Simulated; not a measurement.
Al$_{2}$BCl$_{3}$H$_{4}$O$_{5}$

The calculation's input:

```
crystal:
  periodic: [false, false, false]
  atoms:
    - {symbol: B, position_ang: [-1.658523, 0.869615, 0.730744]}
    - {symbol: Cl, position_ang: [-1.399264, -0.910145, 1.189781]}
    - {symbol: Cl, position_ang: [-1.671467, 1.019074, -1.203830]}
    - {symbol: Cl, position_ang: [-3.111091, 1.566251, 1.484771]}
    - {symbol: H, position_ang: [-0.059285, 1.574684, 1.855130]}
    - {symbol: O, position_ang: [-0.414125, 1.642908, 0.962443]}
    - {symbol: Al, position_ang: [0.549137, 1.358789, -0.622410]}
    - {symbol: O, position_ang: [1.164303, 2.816800, -1.187847]}
    - {symbol: O, position_ang: [1.267891, -0.142023, -0.513782]}
    - {symbol: Al, position_ang: [0.677707, -1.720769, -0.268261]}
    - {symbol: O, position_ang: [1.355648, -2.760367, 0.891125]}
    - {symbol: O, position_ang: [-0.193162, -2.405414, -1.554094]}
    - {symbol: H, position_ang: [1.930609, 2.892734, -1.752103]}
    - {symbol: H, position_ang: [1.996536, -2.472680, 1.537018]}
    - {symbol: H, position_ang: [-0.434914, -3.329557, -1.548588]}
basis:
  gaussian: {orbitals: def2-TZVPP}
hamiltonian: {xc: pbe0, dispersion: d4}
output: {orbitals: {seedname: orbitals}}
```

Launched as:

```sh
dft run in.yaml --threads 4 --pin off --events-out ev --progress --plain --max-ram 66560MiB --backend cuda --devices 0, --max-vram 37GiB
```

The reactant side of a reaction path; geometry: PBE0-D4/def2-TZVP.

These are results of RKS PBE0-D4/def2-TZVPP, not measurements.

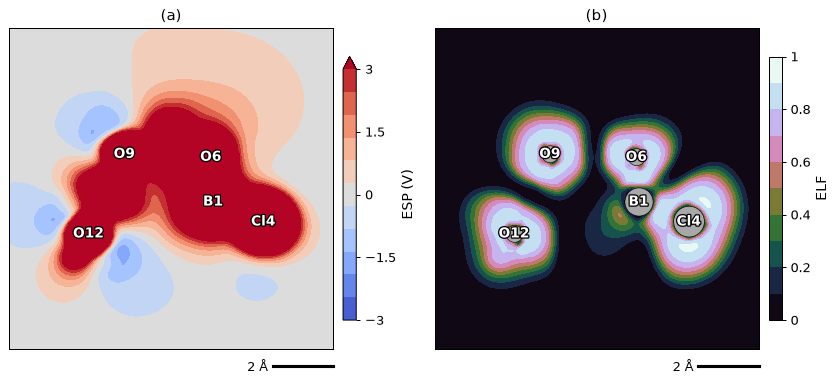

Figure 1. (a) molecular electrostatic potential; (b) electron localisation function on the plane of atoms Cl4, B1 and O6. Grey discs cover the atomic cores in the ELF map.

Question: Read the bonding off the picture.

Answer: The section cuts through B, Cl and O sites. B–O (1.48 Å): the ELF peaks at about 0.90 between the atoms: a polar covalent bond. B–Cl (1.78 Å): the ELF peaks at about 0.90 between the atoms, as expected for a polar covalent bond. The ELF also peaks beside O12, Cl4 and O9, away from the bonds: lone-pair regions. In this plane, outside the dense part of the molecule, the potential is most negative (−1.6 V) near O12.

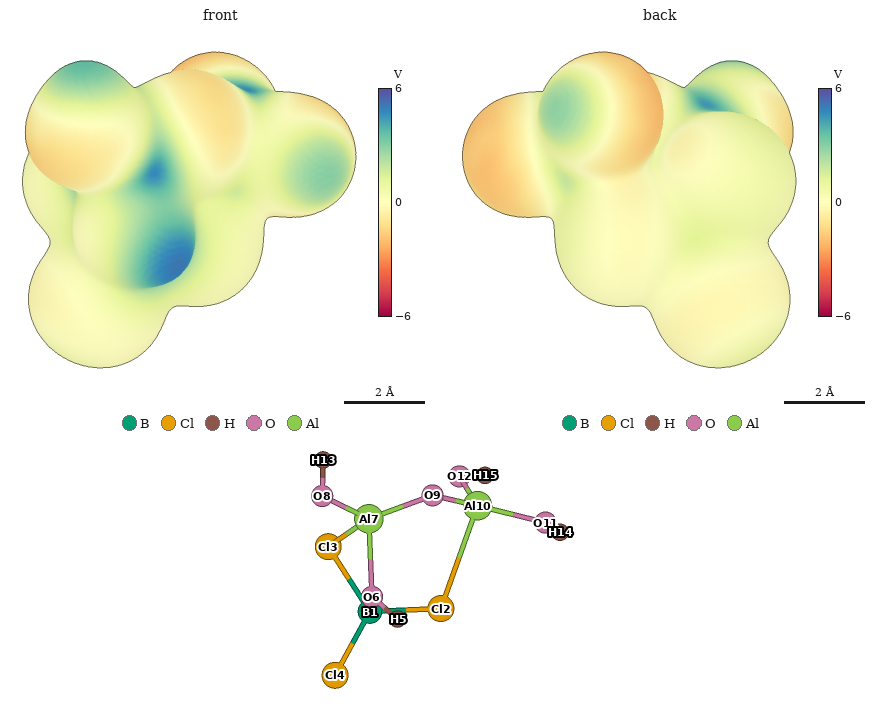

Figure 2. The molecular electrostatic potential painted on the density surface at 0.004 e/bohr³, seen from the front and from behind; red is negative and blue positive. The bare structure is drawn below in the same view.

Question: Which sites attract a positive test charge, and which a negative one?

Answer: A positive charge is drawn to the negative regions and a negative charge to the positive ones. The most negative region (about −2.0 V) lies over O11 and O12, the most positive (about +4.9 V) over H5. Cl4 shows a σ-hole: about +0.7 V at the tip opposite its bond, against about −0.1 V on its flanks.

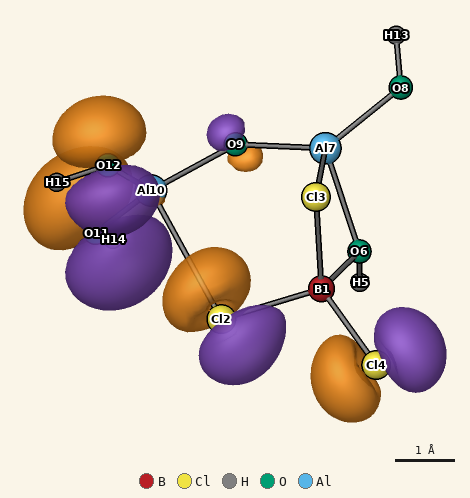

Figure 3. The HOMO−1 at ±0.1 Å⁻³ᐟ² (orange and purple are the two phases), seen at an oblique angle.

Question: Where does this orbital lie, and at what energy?

Answer: Its weight (Hirshfeld) is mainly on O11 (about 45 %), O12 (about 15 %), Cl2 (about 10 %) and Cl4 (about 10 %); largely a combination of lone pairs on O11, O12, Cl2 and Cl4. Its energy is −8.70 eV.

Cost: the PBE0-D4/def2-TZVPP run behind this (15 atoms in its input) needed 6 s on one NVIDIA H100 GPU, with 4 threads of AMD EPYC 7R13. The host and GPU were shared with other jobs. The program was a development build.
